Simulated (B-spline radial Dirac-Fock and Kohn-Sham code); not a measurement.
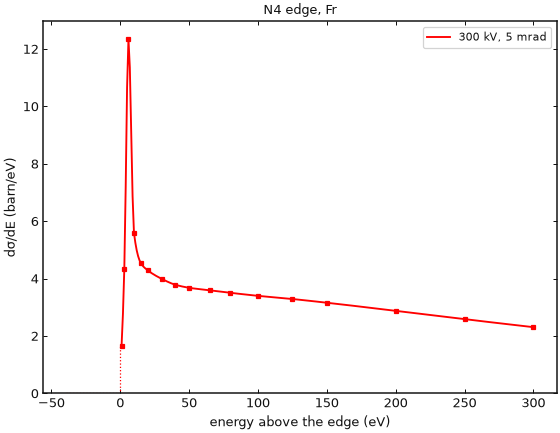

Energy-differential cross section of an inner-shell edge in electron energy loss, for the beam voltage and collection angle in the key. It refers to the francium atom, N4 (4d3/2) edge at 603.0 eV. Method: the first Born approximation on oscillator strengths in a Dirac–Hartree–Slater potential with a Latter tail, continuum alone (no white lines or fine structure) (computed with a B-spline radial code).

Question: What shape has the edge at 300 kV, 5 mrad?

Answer: A delayed maximum about 6.0 eV above the edge; the outgoing f wave must pass a centrifugal barrier.

Question: What partial cross section goes with a 100 eV window at 300 kV, 5 mrad?

Answer: 410 barn.
